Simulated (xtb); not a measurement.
**WNCl$_{3}$: frequency calculation**

The run: frequency calculation of WNCl$_{3}$, SMILES [N]#[W]([Cl])([Cl])[Cl]. Method and program: GFN1-xTB (xtb 6.7.1 later snapshot).

The geometry was optimised with GFN1-xTB.

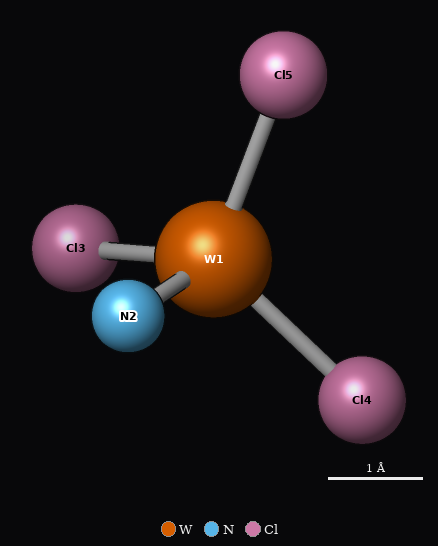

Figure 1. The structure (ball-and-stick view, seen at a tilt; atoms are numbered from 1 in the order of the input). Sticks mark near contacts.

### Key numbers

```tsv
quantity	value
outcome	converged
electrons treated	32
total energy	−18.356745 hartree
dispersion energy	−0.003032 hartree
basis functions	44
HOMO	−12.04 eV
LUMO	−8.74 eV
zero-point energy	0.007329 hartree
dipole moment	5.34 D
wavenumbers, lowest and highest	87 and 1193 cm⁻¹
hardware	1 thread of Arm Neoverse V1, 24 GiB of memory available, shared host
peak memory	0.078 GiB
```

### The input (coord)
```
$coord
     -0.000151178090      0.000321253441     -0.036679584079  w
      0.014683171988     -0.026871905492      3.275783545255  n
      4.063081243297      0.017234302257     -1.097911981146  cl
     -2.045930886087      3.527513962316     -1.041673731677  cl
     -2.031682351108     -3.518159818000     -1.099499351091  cl
$end
```

### File detailed.inp
```
$thermo
   temp=298.15,400.0,600.0,800.0,1000.0,1500.0
$end
```

Launch command:
```bash
xtb --hess --gfn 1 -u 0 --input detailed.inp -- coord | tee out.txt
```

### The program's output
```
* xtb version 6.7.1
   ID    Z sym.   atoms
    1   74 w      1
    2    7 n      2
    3   17 cl     3-5

           -------------------------------------------------
          |                Calculation Setup                |
           -------------------------------------------------

          program call               : xtb --hess --gfn 1 -u 0 --input detailed.inp -- coord
          coordinate file            : coord
          omp threads                :                     1

           -------------------------------------------------
          |                 G F N 1 - x T B                 |
           -------------------------------------------------

      * Hamiltonian:
        H0-scaling (s, p, d)           1.850000    2.250000    2.000000
        zeta-weighting                 0.000000
      * Dispersion:
        s8                             2.400000
        a1                             0.630000
        a2                             5.000000
        s9                             0.000000
      * Repulsion:
        kExp                           1.500000
        rExp                           1.000000
      * Coulomb:
        alpha                          2.000000
        third order                    atomic
        anisotropic                    false
      * Halogen bond correction:
        rad-scale                      1.300000
        damping                        0.440000

          ...................................................
          :                      SETUP                      :
          :.................................................:
          :  # basis functions                  44          :
          :  # atomic orbitals                  40          :
          :  # shells                           14          :
          :  # electrons                        32          :
          :  # halogen bonds                     3          :
          :  max. iterations                   250          :
          :  Hamiltonian                  GFN1-xTB          :
          :  restarted?                      false          :
          :  GBSA solvation                  false          :
          :  PC potential                    false          :
          :  electronic temp.          300.0000000     K    :
          :  accuracy                    1.0000000          :
          :  -> integral cutoff          0.2500000E+02      :
          :  -> integral neglect         0.1000000E-07      :
          :  -> SCF convergence          0.1000000E-05 Eh   :
          :  -> wf. convergence          0.2000000E-04 e    :
          :  Broyden damping             0.4000000          :
          :  net charge                          0          :
          :  unpaired electrons                  0          :
          ...................................................

 iter      E             dE          RMSdq      gap      omega  full diag
   1    -18.4308993 -0.184309E+02  0.811E+00    3.19       0.0  T
   2    -18.4313220 -0.422721E-03  0.500E+00    3.43       1.0  T
   3    -18.3827925  0.485295E-01  0.382E+00    2.79       1.0  T
   4    -18.4333674 -0.505749E-01  0.666E-01    3.23       1.0  T
   5    -18.4341856 -0.818119E-03  0.639E-02    3.28       1.0  T
   6    -18.4341990 -0.134651E-04  0.121E-02    3.30       3.7  T
   7    -18.4341994 -0.380540E-06  0.232E-03    3.29      19.3  T
   8    -18.4341994 -0.188955E-07  0.188E-05    3.29    2382.5  T
   9    -18.4341994  0.603961E-13  0.138E-05    3.29    3231.5  T

   *** convergence criteria satisfied after 9 iterations ***

         #    Occupation            Energy/Eh            Energy/eV
      -------------------------------------------------------------
         1        2.0000           -0.9581246             -26.0719
       ...           ...                  ...                  ...
        10        2.0000           -0.5250904             -14.2884
        11        2.0000           -0.5150288             -14.0146
        12        2.0000           -0.5150287             -14.0146
        13        2.0000           -0.5039629             -13.7135
        14        2.0000           -0.4471484             -12.1675
        15        2.0000           -0.4471483             -12.1675
        16        2.0000           -0.4423921             -12.0381 (HOMO)
        17                         -0.3213403              -8.7441 (LUMO)
        18                         -0.3213379              -8.7441
        19                         -0.2607263              -7.0947
        20                         -0.2607238              -7.0947
        21                         -0.2209783              -6.0131
       ...                                ...                  ...
        40                          0.7043079              19.1652
      -------------------------------------------------------------
                  HL-Gap            0.1210518 Eh            3.2940 eV
             Fermi-level           -0.3818662 Eh          -10.3911 eV

 SCC (total)                   0 d,  0 h,  0 min,  0.008 sec
 SCC setup                      ...        0 min,  0.000 sec (  0.910%)
 Dispersion                     ...        0 min,  0.000 sec (  0.320%)
 classical contributions        ...        0 min,  0.000 sec (  0.113%)
 integral evaluation            ...        0 min,  0.002 sec ( 25.264%)
 iterations                     ...        0 min,  0.003 sec ( 35.336%)
 molecular gradient             ...        0 min,  0.003 sec ( 36.144%)
 printout                       ...        0 min,  0.000 sec (  1.741%)

         :::::::::::::::::::::::::::::::::::::::::::::::::::::
         ::                     SUMMARY                     ::
         :::::::::::::::::::::::::::::::::::::::::::::::::::::
         :: total energy             -18.356744749112 Eh    ::
         :: gradient norm              0.000018387874 Eh/a0 ::
         :: HOMO-LUMO gap              3.293986048624 eV    ::
         ::.................................................::
         :: SCC energy               -18.434199420539 Eh    ::
         :: -> electrostatic           0.063683770015 Eh    ::
         :: repulsion energy           0.080486739192 Eh    ::
         :: dispersion energy         -0.003032067765 Eh    ::
         :: halogen bond corr.         0.000000000000 Eh    ::
         :: add. restraining           0.000000000000 Eh    ::
         :: total charge              -0.000000000000 e     ::
         :::::::::::::::::::::::::::::::::::::::::::::::::::::

           -------------------------------------------------
          |                Numerical Hessian                |
           -------------------------------------------------
step length          :   0.00500
SCC accuracy         :   0.30000
Hessian scale factor :   1.00000
frozen atoms in %    :   0.00000    0
RMS gradient         :   0.00002
estimated CPU  time      0.00 min

writing file <hessian>, containing the non-mass-weighted Hessian matrix in atomic units (Eₕ/Bohr²).

 projected vibrational frequencies (cm⁻¹)
eigval :       -0.00    -0.00     0.00     0.00     0.00     0.00
eigval :       87.47    87.48   121.25   234.91   234.92   403.75
eigval :      426.93   426.93  1193.23
           -------------------------------------------------
          |                Property Printout                |
           -------------------------------------------------

    * Orbital Energies and Occupations

         #    Occupation            Energy/Eh            Energy/eV
      -------------------------------------------------------------
         1        2.0000           -0.9581246             -26.0719
       ...           ...                  ...                  ...
         4        2.0000           -0.7026012             -19.1188
         5        2.0000           -0.5387666             -14.6606
         6        2.0000           -0.5343572             -14.5406
         7        2.0000           -0.5343571             -14.5406
         8        2.0000           -0.5270697             -14.3423
         9        2.0000           -0.5250908             -14.2884
        10        2.0000           -0.5250904             -14.2884
        11        2.0000           -0.5150288             -14.0146
        12        2.0000           -0.5150287             -14.0146
        13        2.0000           -0.5039629             -13.7135
        14        2.0000           -0.4471485             -12.1675
        15        2.0000           -0.4471483             -12.1675
        16        2.0000           -0.4423921             -12.0381 (HOMO)
        17                         -0.3213403              -8.7441 (LUMO)
        18                         -0.3213379              -8.7441
        19                         -0.2607263              -7.0947
        20                         -0.2607238              -7.0947
        21                         -0.2209783              -6.0131
        22                         -0.0851777              -2.3178
        23                         -0.0825234              -2.2456
        24                         -0.0825231              -2.2456
        25                         -0.0823893              -2.2419
        26                         -0.0822569              -2.2383
        27                         -0.0822565              -2.2383
       ...                                ...                  ...
        40                          0.7043079              19.1652
      -------------------------------------------------------------
                  HL-Gap            0.1210518 Eh            3.2940 eV
             Fermi-level           -0.3818662 Eh          -10.3911 eV

  Mulliken/CM5 charges         n(s)   n(p)   n(d)
     1      1.19908  1.79594   0.355  0.876  3.570
     2     -0.49507 -0.83246   1.698  3.797  0.000
     3     -0.23467 -0.32116   1.874  5.373 -0.012
     4     -0.23467 -0.32116   1.874  5.373 -0.012
     5     -0.23467 -0.32116   1.874  5.373 -0.012

Wiberg/Mayer (AO) data.
largest (>0.10) Wiberg bond orders for each atom

 ---------------------------------------------------------------------------
     #   Z sym  total        # sym  WBO       # sym  WBO       # sym  WBO
 ---------------------------------------------------------------------------
     1  74      6.389 --     2      2.948     4      1.147     5      1.147
                             3      1.147
     2   7      3.206 --     1      2.948
     3  17      1.308 --     1      1.147
     4  17      1.308 --     1      1.147
     5  17      1.308 --     1      1.147
 ---------------------------------------------------------------------------

Topologies differ in total number of bonds
Writing topology from bond orders to xtbtopo.mol

 dipole moment from electron density (au)
     X       Y       Z
  -0.0094   0.0173  -2.0993  total (Debye):    5.336

           -------------------------------------------------
          |               Frequency Printout                |
           -------------------------------------------------
 projected vibrational frequencies (cm⁻¹)
eigval :       -0.00    -0.00     0.00     0.00     0.00     0.00
eigval :       87.47    87.48   121.25   234.91   234.92   403.75
eigval :      426.93   426.93  1193.23
 reduced masses (amu)
    1:     30.90    2:     52.08    3:     54.86    4:     60.07    5:     37.52    6:     29.64
    7:     38.98    8:     38.98    9:     44.38   10:     16.22   11:     16.22   12:     36.23
   13:     43.35   14:     43.35   15:     15.00
 IR intensities (km·mol⁻¹)
    1:      3.01    2:      0.47    3:      0.23    4:      0.17    5:      0.16    6:      3.51
    7:      7.21    8:      7.21    9:      9.84   10:     37.54   11:     37.54   12:     14.73
   13:    103.19   14:    103.19   15:      0.15
 Raman intensities (Ä⁴*amu⁻¹)
    1:      0.00    2:      0.00    3:      0.00    4:      0.00    5:      0.00    6:      0.00
    7:      0.00    8:      0.00    9:      0.00   10:      0.00   11:      0.00   12:      0.00
Molecule has the following symmetry elements: (C3) 3*(sigma)
It seems to be the C3v point group
   13:      0.00   14:      0.00   15:      0.00
 output can be read by thermo (or use thermo option).
 writing <g98.out> molden fake output.
 recommended (thermochemical) frequency scaling factor: 1.0
           -------------------------------------------------
          |             Thermodynamic Functions             |
           -------------------------------------------------

c3v symmetry found (for desy threshold:  0.10E+00) used in thermo

          ...................................................
          :                      SETUP                      :
          :.................................................:
          :  # frequencies                           9      :
          :  # imaginary freq.                       0      :
          :  linear?                             false      :
          :  only rotor calc.                    false      :
          :  symmetry                              c3v      :
          :  rotational number                       3      :
          :  scaling factor                  1.0000000      :
          :  rotor cutoff                   50.0000000 cm⁻¹ :
          :  imag. cutoff                  -20.0000000 cm⁻¹ :
          :.................................................:

    mode    ω/cm⁻¹     T·S(HO)/kcal·mol⁻¹    T·S(FR)/kcal·mol⁻¹   T·S(vib)
   ------------------------------------------------------------------------
       1     87.47   -10.36834 ( 90.36%)    -6.88907 (  9.64%)   -10.03276
       2     87.48   -10.36822 ( 90.36%)    -6.88902 (  9.64%)   -10.03270
       3    121.25    -9.39596 ( 97.19%)    -6.40270 (  2.81%)    -9.31183
       4    234.91    -7.42913 ( 99.80%)    -5.41724 (  0.20%)    -7.42501
       5    234.92    -7.42907 ( 99.80%)    -5.41721 (  0.20%)    -7.42495
   ------------------------------------------------------------------------

   temp. (K)  partition function   enthalpy   heat capacity  entropy
                                   cal/mol     cal/K/mol   cal/K/mol   J/K/mol
 298.15  VIB   63.6                 2585.103     13.701     16.772
         ROT  0.180E+06              888.727      2.981     27.025
         INT  0.114E+08             3473.831     16.682     43.797
         TR   0.162E+27             1481.212      4.968     43.034
         TOT                        4955.0430    21.6497    86.8311   363.3013

   temp. (K)  partition function   enthalpy   heat capacity  entropy
                                   cal/mol     cal/K/mol   cal/K/mol   J/K/mol
 400.00  VIB   256.                 4068.372     14.888     20.979
         ROT  0.279E+06             1192.323      2.981     27.901
         INT  0.717E+08             5260.695     17.869     48.880
         TR   0.252E+27             1987.204      4.968     44.494
         TOT                        7247.8992    22.8373    93.3741   390.6772

   temp. (K)  partition function   enthalpy   heat capacity  entropy
                                   cal/mol     cal/K/mol   cal/K/mol   J/K/mol
 600.00  VIB  0.249E+04             7228.888     16.112     27.280
         ROT  0.513E+06             1788.484      2.981     29.110
         INT  0.128E+10             9017.372     19.093     56.390
         TR   0.463E+27             2980.806      4.968     46.509
         TOT                       11998.1781    24.0613   102.8981   430.5258

   temp. (K)  partition function   enthalpy   heat capacity  entropy
                                   cal/mol     cal/K/mol   cal/K/mol   J/K/mol
 800.00  VIB  0.155E+05            10560.946     16.698     32.005
         ROT  0.790E+06             2384.645      2.981     29.967
         INT  0.122E+11            12945.592     19.679     61.972
         TR   0.713E+27             3974.409      4.968     47.938
         TOT                       16920.0001    24.6466   109.9096   459.8620

   temp. (K)  partition function   enthalpy   heat capacity  entropy
                                   cal/mol     cal/K/mol   cal/K/mol   J/K/mol
1000.00  VIB  0.713E+05            13979.565     17.012     35.768
         ROT  0.110E+07             2980.806      2.981     30.632
         INT  0.788E+11            16960.372     19.993     66.400
         TR   0.997E+27             4968.011      4.968     49.046
         TOT                       21928.3824    24.9609   115.4465   483.0280

   temp. (K)  partition function   enthalpy   heat capacity  entropy
                                   cal/mol     cal/K/mol   cal/K/mol   J/K/mol
1500.00  VIB  0.140E+07            22699.304     17.356     42.743
         ROT  0.203E+07             4471.210      2.981     31.841
         INT  0.284E+13            27170.514     20.337     74.584
         TR   0.183E+28             7452.016      4.968     51.061
         TOT                       34622.5297    25.3052   125.6452   525.6993

       T/K    H(0)-H(T)+PV         H(T)/Eh          T*S/Eh         G(T)/Eh
   ------------------------------------------------------------------------
    298.15    0.789636E-02    0.152249E-01    0.412563E-01   -0.260313E-01
    400.00    0.115503E-01    0.188788E-01    0.595204E-01   -0.406416E-01
    600.00    0.191203E-01    0.264489E-01    0.983872E-01   -0.719383E-01
    800.00    0.269637E-01    0.342923E-01    0.140122E+00   -0.105829E+00
   1000.00    0.349451E-01    0.422737E-01    0.183976E+00   -0.141702E+00
   1500.00    0.551745E-01    0.625031E-01    0.300342E+00   -0.237839E+00 (used)
   ------------------------------------------------------------------------

         :::::::::::::::::::::::::::::::::::::::::::::::::::::
         ::                  THERMODYNAMIC                  ::
         :::::::::::::::::::::::::::::::::::::::::::::::::::::
         :: total free energy         -18.594584110451 Eh   ::
         ::.................................................::
         :: total energy              -18.356744749112 Eh   ::
         :: zero point energy           0.007328575824 Eh   ::
         :: G(RRHO) w/o ZPVE           -0.245167937162 Eh   ::
         :: G(RRHO) contrib.           -0.237839361339 Eh   ::
         :::::::::::::::::::::::::::::::::::::::::::::::::::::

           -------------------------------------------------
          | TOTAL ENERGY              -18.356744749112 Eh   |
          | TOTAL ENTHALPY            -18.294241660225 Eh   |
          | TOTAL FREE ENERGY         -18.594584110451 Eh   |
          | GRADIENT NORM               0.000018325746 Eh/α |
          | HOMO-LUMO GAP               3.293987922218 eV   |
           -------------------------------------------------

------------------------------------------------------------------------
------------------------------------------------------------------------
 total:
 *  cpu-time:     0 d,  0 h,  0 min,  0.199 sec
 * ratio c/w:     1.000 speedup
 SCF:
 *  cpu-time:     0 d,  0 h,  0 min,  0.008 sec
 * ratio c/w:     1.000 speedup
 analytical hessian:
 *  cpu-time:     0 d,  0 h,  0 min,  0.185 sec
 * ratio c/w:     1.000 speedup
```

### File vibspectrum
```
$vibrational spectrum
#  mode     symmetry     wave number   IR intensity    selection rules
#                         cm**(-1)      (km*mol⁻¹)        IR
     1                      -0.00         0.00000          -
     2                      -0.00         0.00000          -
     3                       0.00         0.00000          -
     4                       0.00         0.00000          -
     5                       0.00         0.00000          -
     6                       0.00         0.00000          -
     7        a             87.47         7.20972         YES
     8        a             87.48         7.21440         YES
     9        a            121.25         9.84190         YES
    10        a            234.91        37.54151         YES
    11        a            234.92        37.54206         YES
    12        a            403.75        14.73388         YES
    13        a            426.93       103.18822         YES
    14        a            426.93       103.18846         YES
    15        a           1193.23         0.15056         YES
$end
```

### Standard error
```
normal termination of xtb
```

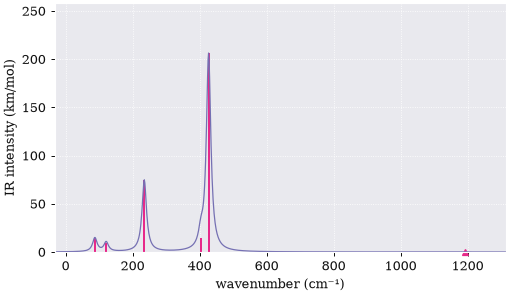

Figure 2. Harmonic infrared spectrum, unscaled: sticks (degenerate modes added up, dark ones marked on the axis) with a Lorentzian envelope of 16 cm⁻¹ full width, scaled to the tallest stick. 9 modes from 87 to 1193 cm⁻¹, none imaginary. The strongest line is at 427 cm⁻¹ (206 km/mol). All modes, in cm⁻¹ (km/mol): 87 (7.2), 87 (7.2), 121 (9.8), 235 (38), 235 (38), 404 (14.7), 427 (103), 427 (103), 1193 (0.2).
